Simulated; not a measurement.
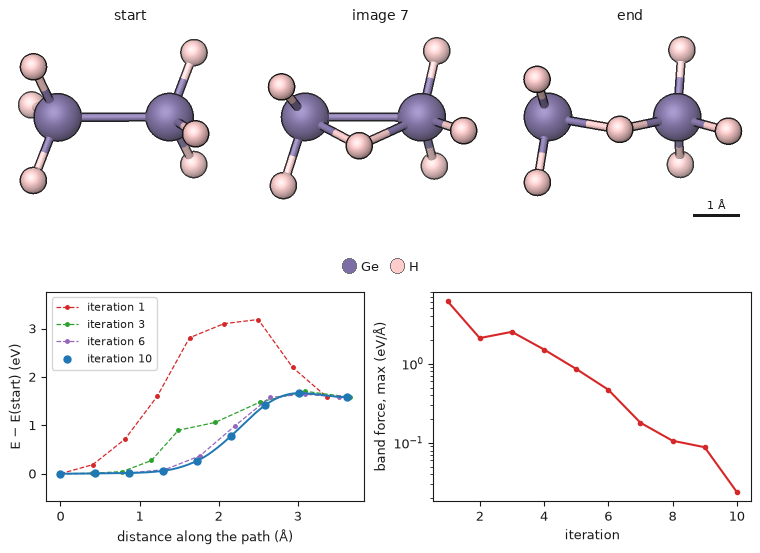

A search for the minimum-energy path of Ge2H6 by the nudged elastic band. Images are numbered from 0 (start) to 8 (end). The plot follows the band through its iterations. The picture is a ball-and-stick view, seen at a tilt.

Level of theory: RKS PBE-D4/def2-SVP. Run with 7 movable images; climbing image; force threshold 0.03 eV/Å; iteration limit 60; starting path through a guess of the saddle point.

### Judge this run.

The result is final at these settings. The band converged in 10 iterations. The largest component of the band force went from 6.2 to 0.024 eV/Å. The climbing image converged on the top of the path. Its vibrational analysis gives one imaginary mode (376i cm⁻¹), as a transition state must have. The first iteration put the highest image at 3.19 eV. The energy climbs by 1.67 eV to image 7 and then falls by 0.08 eV, so the end point sits at +1.58 eV.

The run took 97 s on 2 threads of Arm Neoverse V1, with other jobs on the host, peak memory 0.14 GiB.
